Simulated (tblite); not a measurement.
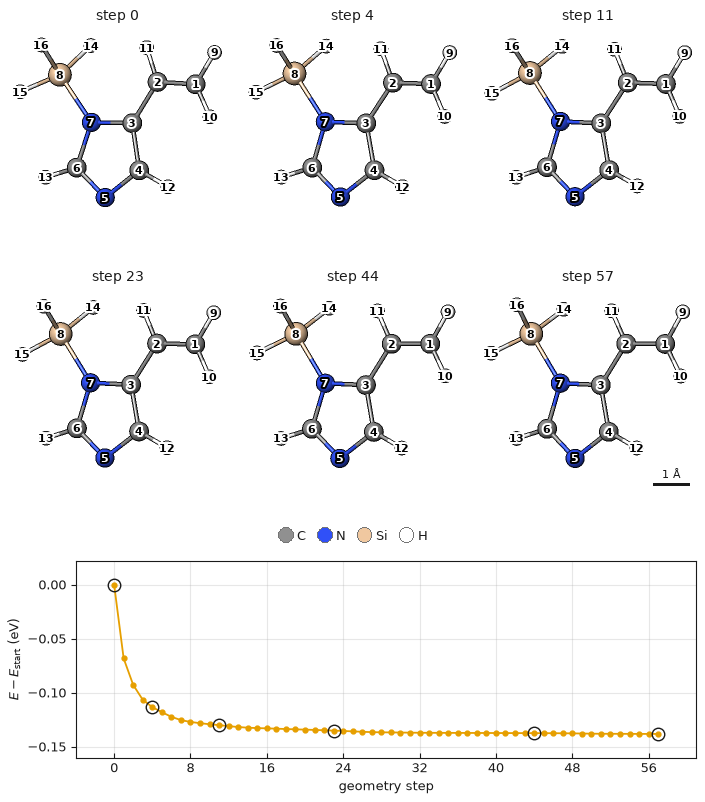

Frames of a relaxation of C5H8N2Si, marked on the history of the run. The picture is a ball-and-stick view, seen at a tilt.

The calculation used GFN2-xTB geometry optimisation, gas phase (tblite 0.8.0). 

**What happens along the run?**

The atom that moves furthest after the best rigid fit is H16 (0.17 Å). Largest moves by element: H 0.17 Å, Si 0.07 Å, C 0.05 Å, N 0.04 Å. Some distances before and after: C4–H12 1.091 → 1.071 Å, Si8–H14 1.479 → 1.463 Å, C1–H10 1.088 → 1.076 Å, N5–C6 1.310 → 1.298 Å. Among the angles between lasting bonds that change: N7–Si8–H15 110.7° → 104.4°, C3–C2–H11 120.8° → 115.4°, C6–N7–Si8 121.5° → 126.3°. Over 57 geometry steps the energy falls by 0.138 eV. From step 0 to 4: N7 moves most (0.05 Å), energy −0.113 eV. From step 4 to 11: H atoms move most (0.05 Å), energy −0.017 eV. From step 11 to 23: H16 moves most (0.06 Å), energy −0.005 eV. From step 23 to 44: H atoms move most (0.05 Å), energy −0.002 eV. From step 44 to 57: H atoms move most (0.06 Å), energy −0.001 eV.

| step | E − E(0), eV |
| --- | --- |
| 0 | 0.0000 |
| 1 | -0.0683 |
| 2 | -0.0928 |
| 3 | -0.1066 |
| 4 | -0.1133 |
| 5 | -0.1181 |
| 6 | -0.1223 |
| 7 | -0.1254 |
| 8 | -0.1271 |
| 9 | -0.1282 |
| 10 | -0.1292 |
| 12 | -0.1310 |
| 15 | -0.1328 |
| 17 | -0.1333 |
| 20 | -0.1342 |
| 22 | -0.1348 |
| 25 | -0.1358 |
| 27 | -0.1365 |
| 30 | -0.1369 |
| 32 | -0.1371 |
| 35 | -0.1372 |
| 37 | -0.1373 |
| 40 | -0.1374 |
| 42 | -0.1374 |
| 45 | -0.1375 |
| 47 | -0.1376 |
| 50 | -0.1380 |
| 52 | -0.1381 |
| 55 | -0.1382 |
| 57 | -0.1382 |

Timing: the GFN2-xTB geometry optimisation behind this (16 atoms in its input) took 0.3 s (wall time) on one thread of Arm Neoverse V2, with a peak memory of 0.18 GiB. The host was shared with other jobs.
